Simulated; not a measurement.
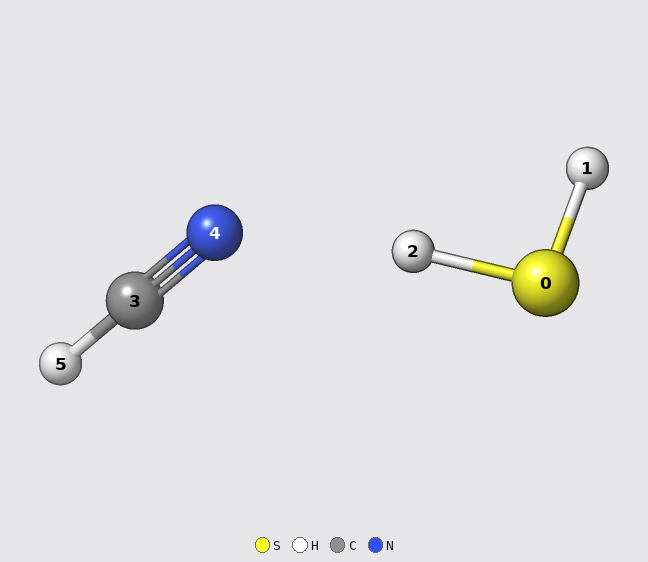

The structure as it stands in the input. Atoms are numbered from 0, in the order of the input.

Input file:

```yaml
crystal:
  periodic: [false, false, false]
  atoms:
    - {symbol: S, position_ang: [-0.300500, -0.445100, -2.312100]}
    - {symbol: H, position_ang: [0.000100, 0.810100, -2.615100]}
    - {symbol: H, position_ang: [0.300400, -0.365000, -1.133100]}
    - {symbol: C, position_ang: [-0.011100, -0.005500, 2.043300]}
    - {symbol: N, position_ang: [0.473700, 0.217000, 1.038400]}
    - {symbol: H, position_ang: [-0.462600, -0.211500, 2.978600]}
basis:
  gaussian: {orbitals: def2-SVP}
hamiltonian: {xc: pbe, dispersion: d4}
relax: {f_tol: 0.03, max_steps: 250}
```

It was started with:

```sh
dft run in.yaml --threads 2 --pin off --events-out ev --progress --plain --max-ram 5222MiB
```

Result (its end):

```
709 factors; their error is unknown
mean field -13396.88998019 eV, -492.3266260338 hartree, gradient 2.0e-5 eV, S^2 0.000000; 1 other end points of the search recorded, 0 dependent functions left out
the calculation of the forces begins
reference -13396.89000713 eV, -492.3266270238 hartree; 16, 16 occupied and 45, 45 virtual orbitals, 709 factors
Total energy: -13396.94665447 eV, -492.3287087753 hartree
Atom 0 at     0.046767    -0.459789    -2.568473 Å, force     0.000458    -0.000324     0.002913 eV/Å
Atom 1 at     0.032997     0.888336    -2.750717 Å, force     0.000123    -0.000992     0.001871 eV/Å
Atom 2 at     0.052868    -0.315689    -1.211081 Å, force    -0.000250     0.001704    -0.004563 eV/Å
Atom 3 at    -0.045443    -0.037616     2.202696 Å, force    -0.002198     0.000725     0.004595 eV/Å
Atom 4 at     0.021022    -0.040527     1.039243 Å, force     0.000265    -0.001050    -0.006053 eV/Å
Atom 5 at    -0.108210    -0.034716     3.288332 Å, force     0.001601    -0.000063     0.001236 eV/Å
Dipole moment:    -0.036308     0.220243     0.923084 e Å
```

Time and hardware: the run behind this (6 atoms in its input) took 13 s of wall time on 2 threads of Arm Neoverse V1. The host was shared with other jobs. The program was a development build.
